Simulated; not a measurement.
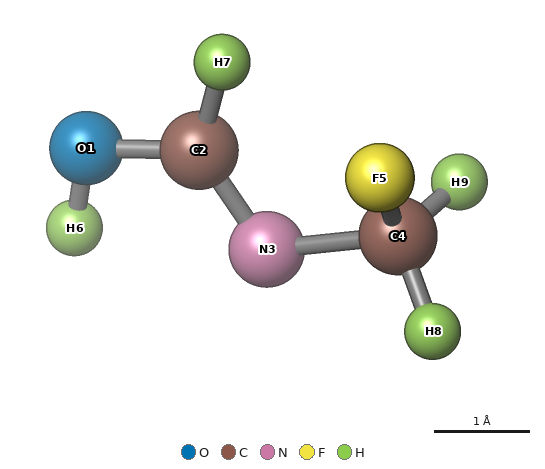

Starting structure of C₂H₄FNO (coarse preliminary run). A ball-and-stick model, seen at a tilt.

The start comes from a force field.

Method: RKS PBE-D4/def2-SVP.

The input:
```yaml
crystal:
  periodic: [false, false, false]
  atoms:
    - {symbol: O, position_ang: [-1.911600, 0.034100, 1.075000]}
    - {symbol: C, position_ang: [-0.674400, 0.032300, 0.714600]}
    - {symbol: N, position_ang: [-0.424600, 0.030100, -0.541000]}
    - {symbol: C, position_ang: [1.119500, -0.009600, -0.776100]}
    - {symbol: F, position_ang: [1.665400, -0.792900, 0.147000]}
    - {symbol: H, position_ang: [-2.482400, 0.097400, 0.241900]}
    - {symbol: H, position_ang: [0.032400, 0.018400, 1.588200]}
    - {symbol: H, position_ang: [1.277400, -0.455600, -1.755500]}
    - {symbol: H, position_ang: [1.486900, 0.999500, -0.711200]}
basis:
  gaussian: {orbitals: def2-SVP}
hamiltonian: {xc: pbe, dispersion: d4}
relax: {f_tol: 0.03, max_steps: 200}
```

Command:
```bash
dft run in.yaml --threads 2 --pin off --events-out ev --progress --plain --max-ram 4352MiB
```

Q: Where does the relaxation end?

A: The atom that moves furthest after the best rigid fit is H7 (0.51 Å). Largest moves by element: H 0.51 Å, F 0.46 Å, N 0.23 Å, C 0.14 Å, O 0.10 Å. Near-neighbour distances that change, for instance: N3–C4 1.562 → 1.418 Å, C4–F5 1.328 → 1.399 Å, O1–C2 1.289 → 1.345 Å, C4–H9 1.076 → 1.115 Å. Among the angles between lasting bonds that change: C2–N3–C4 109.9° → 120.9°, N3–C4–F5 108.5° → 114.9°, H8–C4–H9 112.9° → 108.1°. Among other motions, groups turn about N3–C4 by about 35°. After 6 accepted moves (8 points after the start) the energy has fallen by 0.592 eV. The largest force component goes from 3.9 to 0.018 eV/Å. The line search rejected the trial steps at points 4, 6 of the run, counted from 0. Cost: 15 s on 2 threads of Arm Neoverse V1, with other jobs on the host.

Final geometry:

```xyz
9

O    -2.0104    0.0198    1.0627
C    -0.7143   -0.1031    0.7258
N    -0.2855    0.1818   -0.4402
C     1.0869    0.0424   -0.7663
F     1.8953   -0.4224    0.2769
H    -2.4669    0.3484    0.2566
H    -0.1036   -0.4716    1.5736
H     1.1945   -0.6711   -1.6164
H     1.4924    1.0294   -1.0896
```

After the run, drawn alike:

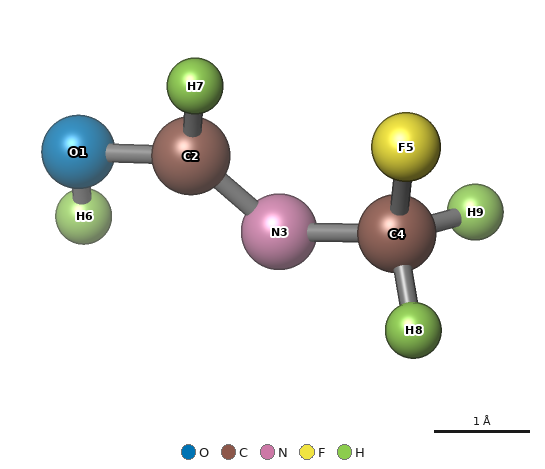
